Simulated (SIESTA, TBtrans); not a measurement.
# 5 layers of MgO(001) between V(100) leads (relaxed at zero bias, lead layers held): electron transport, part 2 of 3

Which level of theory is enough for the transmission of 5 layers of MgO(001) between V(100) leads (relaxed at zero bias, lead layers held)? The current runs along the third cell vector; the first and last atoms are layers of the leads.

SIESTA 5.4.2 and TBtrans 5.4.2; PBE, numerical atomic orbitals (DZP), PseudoDojo norm-conserving files converted to PSML; other levels are named step by step (the session's first sound run).

So far. Step 2 (Relaxing the channel): The path lists 6 of the run's 7 geometries; the energy of the last one is missing from the table. From the first geometry to the last the energy changes by -0.319 eV. Step 3 (Bulk run of the lead): SIESTA lists orbital radii in bohr. The longest on the lead's atoms, 7.34 bohr, is 3.88 Å, so two such orbitals overlap up to 7.77 Å; the nearest atoms of layers two apart are 10.68 Å apart.

## Step 4: The junction at zero bias, case PBE, DZP, periodic

This step: PBE, numerical atomic orbitals (DZP), PseudoDojo norm-conserving files converted to PSML; periodic run of the junction (SIESTA 5.4.2).

System of this step: 5 layers of MgO(001) between V(100) leads as built, then relaxed. The cell holds 27 atoms: 17 V, 5 O and 5 Mg. Its edges and angles: a = 2.990 Å, b = 2.990 Å, c = 36.700 Å, α = 90.0°, β = 90.0°, γ = 90.0°. Regions: left electrode layer, 6 atoms (6 V); scattering region, 15 atoms (5 V, 5 O and 5 Mg); right electrode layer, 6 atoms (6 V). The structure's axis is c.

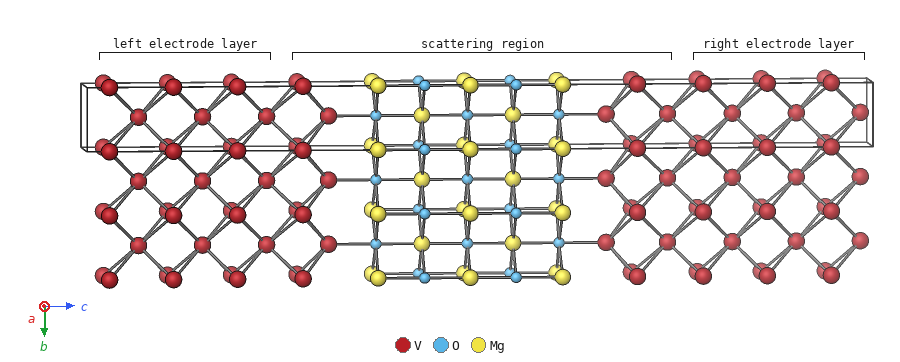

The cell of this step (vanadium red, oxygen blue, magnesium yellow). 1×3×1 cells are drawn. Some periodic images of atoms are drawn too.

The junction runs as a periodic cell, and its Hamiltonian is saved for the transmission.

DEV.fdf

```
SystemLabel DEV
NumberOfAtoms 27
NumberOfSpecies 3
%block ChemicalSpeciesLabel
  1 23 V
  2 8 O
  3 12 Mg
%endblock ChemicalSpeciesLabel
LatticeConstant 1.0 Ang
%block LatticeVectors
  2.990000 0.000000 0.000000
  0.000000 2.990000 0.000000
  0.000000 0.000000 36.700000
%endblock LatticeVectors
AtomicCoordinatesFormat Ang
%block AtomicCoordinatesAndAtomicSpecies
  0.000000 0.000000 0.747500 1
  1.495000 1.495000 2.242500 1
  0.000000 0.000000 3.737500 1
  1.495000 1.495000 5.232500 1
  0.000000 0.000000 6.727500 1
  1.495000 1.495000 8.222500 1
  -0.000000 -0.000000 9.785963 1
  1.495000 1.495000 11.114038 1
  1.495000 1.495000 13.327620 2
  -0.000000 0.000000 13.294757 3
  0.000000 0.000000 15.467462 2
  1.495000 1.495000 15.476941 3
  1.495000 1.495000 17.602210 2
  0.000000 -0.000000 17.601662 3
  -0.000000 -0.000000 19.737633 2
  1.495000 1.495000 19.730736 3
  1.495000 1.495000 21.876189 2
  -0.000000 0.000000 21.912219 3
  1.495000 1.495000 24.082172 1
  0.000000 -0.000000 25.403747 1
  1.495000 1.495000 26.945805 1
  0.000000 0.000000 28.477500 1
  1.495000 1.495000 29.972500 1
  0.000000 0.000000 31.467500 1
  1.495000 1.495000 32.962500 1
  0.000000 0.000000 34.457500 1
  1.495000 1.495000 35.952500 1
%endblock AtomicCoordinatesAndAtomicSpecies
XC.Functional GGA
XC.Authors PBE
PAO.BasisSize DZP
PAO.EnergyShift 0.01 Ry
PAO.SplitNorm 0.15
Mesh.Cutoff 300 Ry
ElectronicTemperature 300 K
Spin non-polarized
MaxSCFIterations 200
SCF.MustConverge true
SCF.DM.Tolerance 0.0001
SCF.H.Tolerance 0.001 eV
SCF.Mixer.Method Pulay
SCF.Mixer.Weight 0.05
SCF.Mixer.History 10
WriteMullikenPop 1
%block kgrid.MonkhorstPack
  10 0 0 0.0
  0 10 0 0.0
  0 0 2 0.0
%endblock kgrid.MonkhorstPack
%block TS.Elecs
  Left
  Right
%endblock TS.Elecs
%block TS.Elec.Left
  HS ELEC.TSHS
  DM-init bulk
  chemical-potential Left
  semi-inf-direction -A3
  electrode-position 1
  bulk true
  Eta 0.0001 eV
  Out-of-core false
  tbt.Out-of-core false
%endblock TS.Elec.Left
%block TS.Elec.Right
  HS ELEC.TSHS
  DM-init bulk
  chemical-potential Right
  semi-inf-direction +A3
  electrode-position end -1
  bulk true
  Eta 0.0001 eV
  Out-of-core false
  tbt.Out-of-core false
%endblock TS.Elec.Right
%block TS.ChemPots
  Left
  Right
%endblock TS.ChemPots
%block TS.ChemPot.Left
  mu V/2
  contour.eq
    begin
      C-Left
      T-Left
    end
%endblock TS.ChemPot.Left
%block TS.Contour.C-Left
  part circle
  from -100.0 eV + V/2 to -10 kT + V/2
  points 40
  method g-legendre
%endblock TS.Contour.C-Left
%block TS.Contour.T-Left
  part tail
  from prev to inf
  points 10
  method g-fermi
%endblock TS.Contour.T-Left
%block TS.ChemPot.Right
  mu -V/2
  contour.eq
    begin
      C-Right
      T-Right
    end
%endblock TS.ChemPot.Right
%block TS.Contour.C-Right
  part circle
  from -100.0 eV - V/2 to -10 kT - V/2
  points 40
  method g-legendre
%endblock TS.Contour.C-Right
%block TS.Contour.T-Right
  part tail
  from prev to inf
  points 10
  method g-fermi
%endblock TS.Contour.T-Right
TS.Elecs.Neglect.Principal true
TS.Contours.Eq.Pole 2.5 eV
%block TS.Contours.nEq
  neq
%endblock TS.Contours.nEq
%block TS.Contour.nEq.neq
  part line
  from -|V|/2 - 5 kT to |V|/2 + 5 kT
  delta 0.02 eV
  method mid-rule
%endblock TS.Contour.nEq.neq
Diag.ParallelOverK true
SaveElectrostaticPotential true
DM.UseSaveDM true
SolutionMethod diagon
TS.HS.Save true
```

Command:

```
$ OMP_NUM_THREADS=1 mpirun -n 4 siesta DEV.fdf > periodic.scf0.out
```

What it wrote:

```text
[set-up: chosen lines alone; mixer, timer, moment and ruler lines and repeats of a warning are left out throughout]
                           *  WELCOME TO SIESTA  *
reinit: Reading from file DEV.fdf
reinit: System Label: DEV
Semicore shell(s) with  8 electrons included in the valence for V
Semicore shell(s) with  8 electrons included in the valence for Mg
# WARNING: This information might be incomplete!
siesta: System type = bulk
initatomlists: Number of atoms, orbitals, and projectors:     27   433   411
redata: Spin configuration                          = none
redata: Mesh Cutoff                                 =   300.0000 Ry
redata: Max. number of SCF Iter                     =      200
Total number of electrons:   301.000000
siesta: k-grid: Number of k-points = 116
Attempting to read DM from file... Failed...
InitMesh: MESH = 32 x 32 x 384 = 393216
InitMesh: Mesh cutoff (required, used) =   300.000   302.575 Ry
[...]
iscf     Eharris(eV)        E_KS(eV)     FreeEng(eV)     dDmax    Ef(eV) dHmax(eV)
   scf:    1   -43900.984630   -44338.107163   -44338.148536  1.346825 -5.152840 76.623404
   scf:    2      311.547954   -30230.756660   -30230.815460  1.861447 -3.685898**********
   scf:    3   -41750.022366   -44306.705018   -44306.756657  1.706386 -4.960892106.145674
   scf:    4   -44178.781001   -44340.749315   -44340.797343  0.224623 -5.042007 95.351566
   scf:    5   -44439.169098   -44438.797098   -44438.847330  0.118040 -5.066801 22.348826
   scf:    6   -44447.954747   -44451.271480   -44451.321192  0.140552 -5.109062 15.233229
   scf:    7   -44447.770637   -44452.019106   -44452.077307  0.086575 -5.210452 27.645681
   scf:    8   -44462.742416   -44459.239272   -44459.294106  0.064394 -5.325668 19.381972
   scf:    9   -44444.306658   -44461.925536   -44461.979900  0.206605 -5.570824 19.322082
   scf:   10   -44471.857147   -44469.293343   -44469.353512  0.085887 -5.617360  7.494399
   scf:   11   -44466.825784   -44469.176273   -44469.238039  0.042388 -5.608053  6.612714
   scf:   12   -44463.389583   -44468.584329   -44468.647493  0.093675 -5.628680 10.990048
   scf:   13   -44470.304192   -44470.262892   -44470.324896  0.028498 -5.576917  2.586590
   scf:   14   -44469.985198   -44470.229985   -44470.292332  0.010633 -5.564047  3.015791
   scf:   15   -44470.286703   -44470.329885   -44470.392087  0.006264 -5.555492  0.669250
   scf:   16   -44470.336621   -44470.335962   -44470.398275  0.002716 -5.556828  0.833601
   scf:   17   -44470.346614   -44470.343215   -44470.405459  0.004621 -5.556172  0.433123
   scf:   18   -44470.337027   -44470.344549   -44470.406834  0.004597 -5.556559  0.738543
   scf:   19   -44470.338051   -44470.348966   -44470.411446  0.004473 -5.562088  0.634883
   scf:   20   -44470.357526   -44470.355268   -44470.417763  0.008412 -5.563426  0.364623
   scf:   21   -44470.357635   -44470.356629   -44470.419066  0.001842 -5.562916  0.221397
   scf:   22   -44470.359771   -44470.358725   -44470.420977  0.002920 -5.559677  0.099822
   scf:   23   -44470.359364   -44470.359222   -44470.421410  0.001138 -5.559945  0.079219
   scf:   24   -44470.359478   -44470.359417   -44470.421556  0.001023 -5.559245  0.046702
   scf:   25   -44470.359498   -44470.359467   -44470.421612  0.000274 -5.559815  0.026582
   scf:   26   -44470.359566   -44470.359528   -44470.421663  0.000586 -5.560214  0.030534
   scf:   27   -44470.359351   -44470.359476   -44470.421627  0.000249 -5.560314  0.053130
   scf:   28   -44470.359613   -44470.359561   -44470.421697  0.000514 -5.560555  0.020602
   scf:   29   -44470.359559   -44470.359566   -44470.421703  0.000184 -5.560715  0.023228
   scf:   30   -44470.359579   -44470.359578   -44470.421714  0.000226 -5.560808  0.017997
   scf:   31   -44470.359593   -44470.359587   -44470.421719  0.000086 -5.560749  0.012240
   scf:   32   -44470.359617   -44470.359603   -44470.421726  0.000255 -5.560667  0.011540
   scf:   33   -44470.359606   -44470.359605   -44470.421728  0.000111 -5.560759  0.002634
   scf:   34   -44470.359612   -44470.359609   -44470.421729  0.000068 -5.560753  0.002033
   scf:   35   -44470.359612   -44470.359610   -44470.421730  0.000026 -5.560762  0.002575
   scf:   36   -44470.359612   -44470.359611   -44470.421730  0.000032 -5.560779  0.001720
   scf:   37   -44470.359614   -44470.359613   -44470.421730  0.000018 -5.560784  0.001216
   scf:   38   -44470.359613   -44470.359613   -44470.421730  0.000012 -5.560787  0.001398
   scf:   39   -44470.359613   -44470.359613   -44470.421730  0.000007 -5.560790  0.000988
SCF Convergence by DM+H criterion
max |DM_out - DM_in|         :     0.0000068377
max |H_out - H_in|      (eV) :     0.0009882482
SCF cycle converged after 39 iterations
[...]
siesta: E_KS(eV) =           -44470.3596
[...]
Max    0.316166    constrained
[...]
siesta: Final energy (eV):
siesta:  Band Struct. =  -10256.436548
siesta:       Kinetic =   20264.542311
siesta:       Hartree =   13513.218757
siesta:         Edftu =       0.000000
siesta:       Eso     =       0.000000
siesta:    Ext. field =       0.000000
siesta:         Exch. =   -6533.102816
siesta:         Corr. =    -423.775172
siesta:     Bulk bias =       0.000000
siesta:   Exch.-corr. =   -6956.877987
siesta:  Ion-electron =  -50147.939147
siesta:       Ion-ion =  -21143.303546
siesta:       Ekinion =       0.000000
siesta: D3 dispersion =       0.000000
siesta:         Total =  -44470.359613
siesta:         Fermi =      -5.560790
siesta: Atomic forces (eV/Ang):
siesta:      1    0.000000   -0.000000    0.065077
siesta:      2    0.000000   -0.000000   -0.077966
siesta:      3    0.000000   -0.000000   -0.042001
siesta:      4    0.000000    0.000000    0.196148
siesta:      5    0.000000    0.000000   -0.217946
siesta:      6   -0.000000    0.000000    0.316166
siesta:      7   -0.000000   -0.000000    0.160889
siesta:      8   -0.000000    0.000000   -0.261447
siesta:      9   -0.000000    0.000000   -0.035006
siesta:     10   -0.000000   -0.000000   -0.173933
siesta:     11   -0.000000   -0.000000   -0.037721
siesta:     12   -0.000000    0.000000   -0.060991
siesta:     13    0.000000   -0.000000    0.001703
siesta:     14    0.000000    0.000000   -0.074336
siesta:     15    0.000000   -0.000000    0.038775
siesta:     16    0.000000   -0.000000    0.048386
siesta:     17    0.000000   -0.000000    0.020480
siesta:     18   -0.000000    0.000000   -0.026216
siesta:     19    0.000000    0.000000    0.243471
siesta:     20   -0.000000    0.000000   -0.174332
siesta:     21   -0.000000   -0.000000   -0.044943
siesta:     22   -0.000000   -0.000000    0.085975
siesta:     23   -0.000000   -0.000000   -0.218721
siesta:     24   -0.000000   -0.000000   -0.000447
siesta:     25   -0.000000   -0.000000    0.091004
siesta:     26   -0.000000    0.000000   -0.054819
siesta:     27   -0.000000    0.000000   -0.004952
siesta: ----------------------------------------
siesta:    Tot   -0.000000   -0.000000   -0.237703
[...]
WARNING: BASIS_ENTHALPY and BASIS_HARRIS_ENTHALPY files are deprecated. They will be removed in future releases.
[...]
Mulliken Atomic Populations:
Atom #   charge [q] valence [e]  Species
     1     0.000467   12.999533  V
     2    -0.000380   13.000380  V
     3    -0.001417   13.001417  V
     4     0.002005   12.997995  V
     5     0.001707   12.998293  V
     6     0.005455   12.994545  V
     7    -0.022500   13.022500  V
     8     0.198326   12.801674  V
     9    -0.831526    6.831526  O
    10     0.664210    9.335790  Mg
    11    -0.905914    6.905914  O
    12     0.896358    9.103642  Mg
    13    -0.917517    6.917517  O
    14     0.904811    9.095189  Mg
    15    -0.905033    6.905033  O
    16     0.896351    9.103649  Mg
    17    -0.833313    6.833313  O
    18     0.662549    9.337451  Mg
    19     0.199443   12.800557  V
    20    -0.023016   13.023016  V
    21     0.005524   12.994476  V
    22     0.003467   12.996533  V
    23     0.002007   12.997993  V
    24    -0.003081   13.003081  V
    25     0.001274   12.998726  V
    26    -0.000710   13.000710  V
    27     0.000450   12.999550  V
--------------------
 Total    -0.000000
[...]
Job completed
Job completed
```

It took 6.8 min on 4 MPI ranks of Arm Neoverse V1, shared host; peak memory 1.2 GiB.

This step gave:

| Property | Result |
| --- | --- |
| free energy | -44470.4217 eV |
| Fermi energy | -5.561 eV |
| orbitals | 433 |
| lead step | 0.009290 eV |

The potential energy less E_F, planar mean oscillates, so the rows of the table below give means over windows of 1.53 Å about each position, cut where the curve ends. Its first 14 maxima inside the range that stand out by 2 % of the span (Å: eV): 1.4: -6.17, 3.0: -6.06, 4.5: -6.04, 6.0: -6.08, 7.5: -6.07, 9.0: -5.14, 10.4: -8.77, 12.2: -1.48, 14.4: -1.61, 16.5: -1.88, 18.6: -1.86, 20.8: -1.60, 22.9: -1.56, 24.8: -8.85. Its first 14 minima: 0.8: -20.7, 2.2: -20.5, 3.8: -20.1, 5.3: -20.6, 6.7: -20.6, 8.2: -20.7, 9.7: -20.7, 11.2: -20.6, 13.4: -19.2, 15.4: -19.0, 17.6: -19.7, 19.7: -19.5, 21.9: -19.7, 24.1: -21.2.

Electrostatic, planar mean. The potential energy less E_F, planar mean by z; means over each step:

| z (Å) | potential energy less E_F, planar mean (eV) |
| --- | --- |
| 0.77 | -12.6 |
| 2.29 | -12.5 |
| 3.82 | -12.6 |
| 5.35 | -12.5 |
| 6.88 | -12.6 |
| 8.41 | -12.3 |
| 9.95 | -13.6 |
| 11.47 | -11.0 |
| 13.00 | -10.3 |
| 14.53 | -5.44 |
| 16.06 | -8.56 |
| 17.59 | -11.1 |
| 19.12 | -8.36 |
| 20.65 | -5.46 |
| 22.18 | -10.5 |
| 23.71 | -11.0 |
| 25.24 | -13.7 |
| 26.77 | -12.3 |
| 28.30 | -12.4 |
| 29.83 | -12.6 |
| 31.36 | -12.6 |
| 32.89 | -12.6 |
| 34.42 | -12.6 |
| 35.95 | -13.1 |

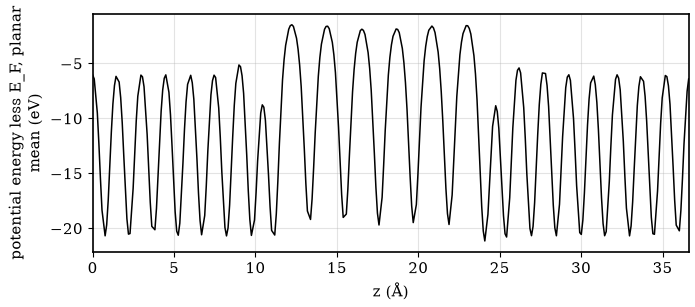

Potential energy less E_F, planar mean, plotted against z.

This run is periodic; the leads' self-energies come in only at the next step. Counted from each run's Fermi level, the end layer's on-site energies lie 0.0093 eV from those of the bulk electrode, a small step on average.

## Step 5: Transmission at zero bias, case PBE, DZP, periodic

This step: PBE, numerical atomic orbitals (DZP), PseudoDojo norm-conserving files converted to PSML; Hamiltonian of the periodic cell between leads' self-energies (TBtrans 5.4.2).

With the Hamiltonian fixed, the transmission follows on an energy grid along the real axis; no further self-consistency is needed.

TBT.fdf

```
TS.Voltage 0 eV
TBT.HS DEV.TSHS
%block TBT.k
  18 0 0 0.0
  0 18 0 0.0
  0 0 1 0.0
%endblock TBT.k
%block TBT.Contour.line
  from -1.02 eV to 1.02 eV
  delta 0.04 eV
  method mid-rule
%endblock TBT.Contour.line
TBT.T.Bulk true
TBT.DOS.Gf true
TBT.T.Eig 0
TBT.Elecs.Eta 0.0001 eV
%include DEV.fdf
```

Command:

```
$ OMP_NUM_THREADS=1 mpirun -n 4 tbtrans TBT.fdf > periodic.tbt0.out
```

What it wrote:

```text
[set-up: chosen lines alone; mixer, timer, moment and ruler lines and repeats of a warning are left out throughout]
                           *  WELCOME TO TBtrans  *
reinit: Reading from file TBT.fdf
reinit: System Label: DEV
tbt: Number of transport k-points = 164
tbt: Electronic temperature (reference)             =  300.0000 K
tbt: No applied bias
tbt:           >> Electrodes <<
tbt: >> Left
tbt:   Chemical shift                               =    0.000000 eV
tbt:   Electronic temperature                       =  300.000000 K
tbt:   Electrode self-energy imaginary Eta          =  0.1000E-03 eV
tbt: >> Right
tbt:   Chemical shift                               =    0.000000 eV
tbt:   Electronic temperature                       =  300.000000 K
tbt:   Electrode self-energy imaginary Eta          =  0.1000E-03 eV
ts:              >> TBtrans contour <<
 Left principal cell is perfect!
 Right principal cell is perfect!
Region (15): [A]-device
  [ 7 -- 21 ]
  [ 1 -- 6 ]
  [ 22 -- 27 ]
  [ 18 -- 21 ]
Region (3): [TRI] device region
tbt: [memory] sum of electrode and sparse: 11.849 MB
tbt: Estimated file size of DEV.TBT.nc: 13.922 MB
[...]
Currents (ensure entire Fermi function window):
Left -> Right, V [V] / I [A]:  0.00000     V /  0.00000     A
Left -> Right, V [V] / P [W]:  0.00000     V /  0.00000     W
```

Wall time 5.3 min (4 MPI ranks); peak memory 0.22 GiB.

Numbers from this step:

| Property | Result |
| --- | --- |
| transmission at the Fermi level | 6.58e-6 |
| open channels of the lead | 2.537 |
| conductance | 1.20e-5 G₀ |
| conductance per area | 1.04e10 S/m² |

One spin. Table of transmission by energy, zero at the Fermi level:

| energy (eV) | transmission |
| --- | --- |
| -1.000 | 1.0e-5 |
| -0.800 | 1.0e-5 |
| -0.600 | 6.4e-6 |
| -0.400 | 1.1e-5 |
| -0.200 | 9.3e-6 |
| 0.000 | 6.6e-6 |
| 0.200 | 2.3e-5 |
| 0.240 | 0.0229 |
| 0.400 | 2.2e-4 |
| 0.600 | 3.6e-5 |
| 0.800 | 0.00501 |
| 0.880 | 0.0140 |
| 1.000 | 0.00619 |

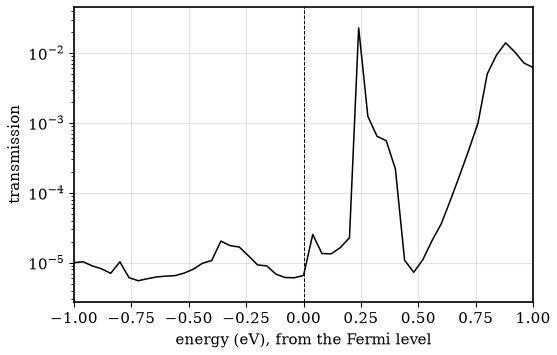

Transmission against energy.

At the mean Fermi level; k in fractions of b1, b2. Transmission by k, the first 40 of 164 rows:

| k1 | k2 | weight | t |
| --- | --- | --- | --- |
| -0.4444 | 0 | 0.006173 | 8.51e-6 |
| -0.3889 | 0 | 0.006173 | 5.23e-6 |
| -0.3333 | 0 | 0.006173 | 2.53e-6 |
| -0.2778 | 0 | 0.006173 | 2.12e-6 |
| -0.2222 | 0 | 0.006173 | 7.41e-6 |
| -0.1667 | 0 | 0.006173 | 8.75e-5 |
| -0.1111 | 0 | 0.006173 | 2.67e-5 |
| -0.05556 | 0 | 0.006173 | 4.53e-7 |
| 0 | 0 | 0.003086 | 2.72e-13 |
| 0.5 | 0 | 0.003086 | 7.01e-6 |
| -0.4444 | 0.05556 | 0.006173 | 5.76e-6 |
| -0.3889 | 0.05556 | 0.006173 | 7.31e-6 |
| -0.3333 | 0.05556 | 0.006173 | 6.25e-6 |
| -0.2778 | 0.05556 | 0.006173 | 4.51e-6 |
| -0.2222 | 0.05556 | 0.006173 | 5.17e-6 |
| -0.1667 | 0.05556 | 0.006173 | 3.18e-5 |
| -0.1111 | 0.05556 | 0.006173 | 2.39e-5 |
| -0.05556 | 0.05556 | 0.006173 | 3.01e-9 |
| 0 | 0.05556 | 0.006173 | 4.53e-7 |
| 0.05556 | 0.05556 | 0.006173 | 3.01e-9 |
| 0.1111 | 0.05556 | 0.006173 | 2.39e-5 |
| 0.1667 | 0.05556 | 0.006173 | 3.18e-5 |
| 0.2222 | 0.05556 | 0.006173 | 5.17e-6 |
| 0.2778 | 0.05556 | 0.006173 | 4.51e-6 |
| 0.3333 | 0.05556 | 0.006173 | 6.25e-6 |
| 0.3889 | 0.05556 | 0.006173 | 7.31e-6 |
| 0.4444 | 0.05556 | 0.006173 | 5.76e-6 |
| 0.5 | 0.05556 | 0.006173 | 7.84e-6 |
| -0.4444 | 0.1111 | 0.006173 | 3.16e-6 |
| -0.3889 | 0.1111 | 0.006173 | 7.37e-6 |
| -0.3333 | 0.1111 | 0.006173 | 3.19e-6 |
| -0.2778 | 0.1111 | 0.006173 | 1.04e-6 |
| -0.2222 | 0.1111 | 0.006173 | 2.62e-6 |
| -0.1667 | 0.1111 | 0.006173 | 6.37e-6 |
| -0.1111 | 0.1111 | 0.006173 | 1.79e-5 |
| -0.05556 | 0.1111 | 0.006173 | 2.39e-5 |
| 0 | 0.1111 | 0.006173 | 2.67e-5 |
| 0.05556 | 0.1111 | 0.006173 | 2.39e-5 |
| 0.1111 | 0.1111 | 0.006173 | 1.79e-5 |
| 0.1667 | 0.1111 | 0.006173 | 6.37e-6 |

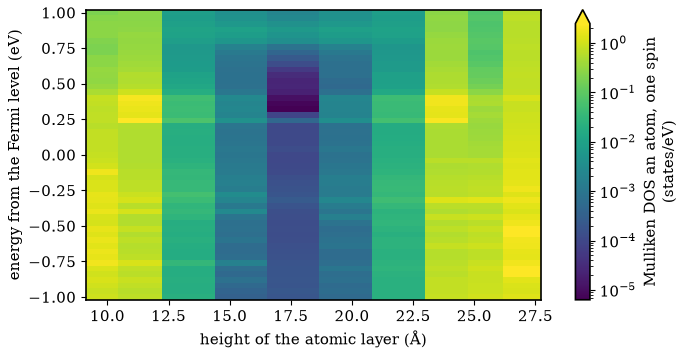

Mulliken DOS an atom, one spin over height of the atomic layer and energy from the Fermi level.

One spin. Open channels of the lead against energy, zero at the Fermi level:

| energy (eV) | open channels of the lead |
| --- | --- |
| -1.000 | 1.92 |
| -0.920 | 2.00 |
| -0.800 | 2.13 |
| -0.720 | 2.22 |
| -0.600 | 2.10 |
| -0.520 | 2.30 |
| -0.400 | 2.28 |
| -0.320 | 2.57 |
| -0.200 | 2.82 |
| -0.120 | 2.77 |
| 0.000 | 2.54 |
| 0.120 | 2.23 |
| 0.200 | 2.03 |
| 0.320 | 1.71 |
| 0.400 | 1.29 |
| 0.480 | 1.23 |
| 0.600 | 1.17 |
| 0.720 | 1.05 |
| 0.800 | 1.08 |
| 0.880 | 1.07 |
| 1.000 | 1.01 |

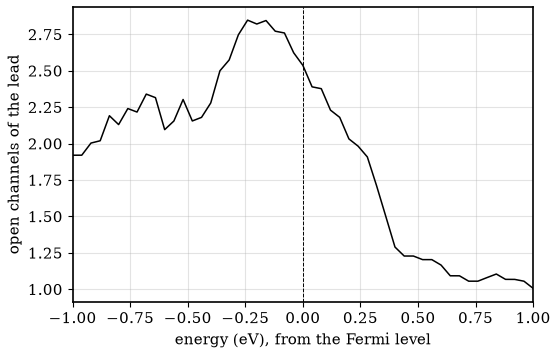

Open channels of the lead, plotted against energy.

The density of states, device has structure finer than the step of the table below, so its rows give means over 0.1 eV, whole bins alone (the curve runs from -1 to 1 eV). Peaks (eV: height): -0.80: 8.96, -0.52: 6.53, -0.32: 7.17, 0.24: 7.18, 0.40: 6.60.

One spin; device region. Table of density of states, device by energy, zero at the Fermi level; means over each step:

| energy (eV) | density of states, device (states/eV) |
| --- | --- |
| -0.9 | 4.89 |
| -0.8 | 7.13 |
| -0.7 | 5.38 |
| -0.6 | 5.65 |
| -0.5 | 5.55 |
| -0.4 | 5.12 |
| -0.3 | 5.83 |
| -0.2 | 4.87 |
| -0.1 | 4.48 |
| 0.0 | 3.71 |
| 0.1 | 3.33 |
| 0.2 | 4.25 |
| 0.3 | 5.60 |
| 0.4 | 5.34 |
| 0.5 | 2.47 |
| 0.6 | 2.08 |
| 0.7 | 1.72 |
| 0.8 | 1.69 |
| 0.9 | 1.60 |

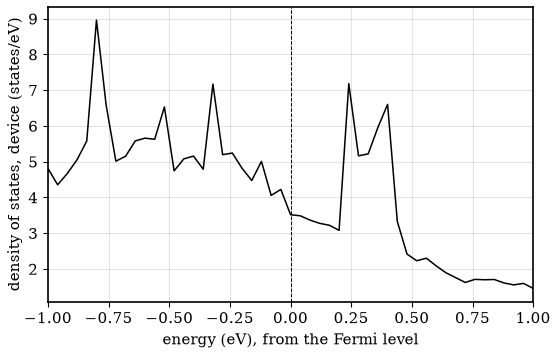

Density of states, device, plotted against energy.

The conductance is 1.2e-5 G0. That is a thermal mean; T at the Fermi level itself gives 6.6e-6 G0, and T(E) is not smooth near it. The layers next to the electrodes carry up to 2.6 times the density of states of their neighbours, as a mean over the energy window, which a clean join to the bulk electrodes would not give, so these densities of states aren't the junction's own. In two junctions of this kind that were run again with their own Hamiltonian in the electrode layers, the excess vanished and the conductance moved by 4 and 5 % (one of them with a smaller broadening too); single k-points can move more. By hand: With G0 = 2e²/h = 77.48 µS, G = 1.2e-5 × 77.48 µS = 9.3e-4 µS, a resistance of 1.07 GΩ a cell. Per area that is a resistance of 96.1 Ω µm². The largest transmission lies at k = (-0.17, 0.00), 8.8e-5.

(Continued in part 3 of 3.)

[Logs are printed without paths, hosts, clocks, repeated set-up lines and the standing remarks that a program may print on its own settings, such as how far it seeks lower states.]

[Hosts, paths, dates, database ids (printed as entryN), source tags and the programs' standing remarks are cut or masked in the printed files.]

[The hand estimate by Mott's formula is printed only where it lies within 25 % of the full integral.]
